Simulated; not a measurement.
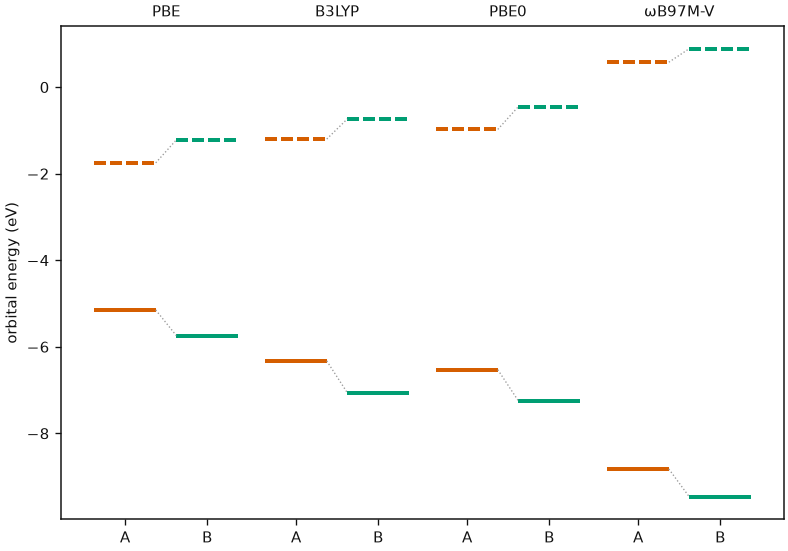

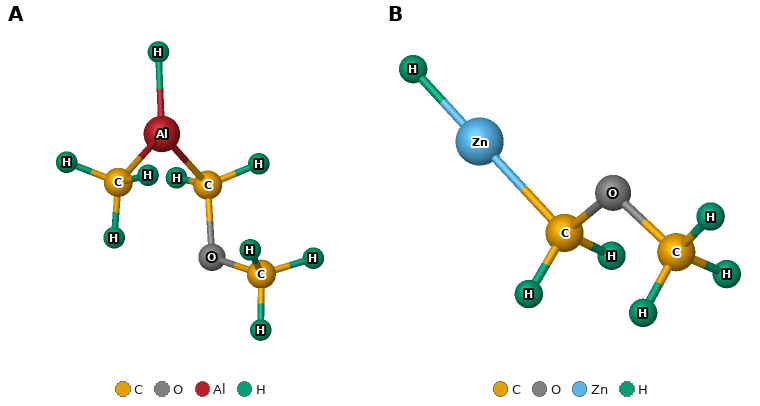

One change: A, C₃H₉AlO (SMILES CO[CH2][AlH][CH3]), becomes B, C₂H₆OZn (SMILES CO[CH2][ZnH]). CH₄Al (bound through Al) on C is replaced by ZnH. HOMO (solid) and LUMO (dashed) computed in def2-TZVPP at PBE0-D4/def2-TZVP geometries, both minima by their frequencies, gas phase. Empty levels above zero depend strongly on the basis.

Q: What does the change do to HOMO and LUMO?

A: PBE: the HOMO falls by 0.59 eV, the LUMO rises by 0.53 eV, and the separation goes from 3.40 to 4.52 eV. B3LYP: the HOMO falls by 0.74 eV, the LUMO rises by 0.46 eV, and the separation goes from 5.13 to 6.33 eV. PBE0: the HOMO falls by 0.72 eV, the LUMO rises by 0.53 eV, and the separation goes from 5.55 to 6.80 eV. ωB97M-V: the HOMO falls by 0.65 eV, the LUMO rises by 0.31 eV, and the separation goes from 9.40 to 10.36 eV.

Q: Do the functionals agree on the effect?

A: They agree on the direction for both levels; the HOMO shift lies between −0.74 and −0.59 eV and the LUMO shift between 0.31 and 0.53 eV, while the separations themselves differ by up to 6.0 eV between functionals.

Known limits of this run: one conformer of each flexible molecule.
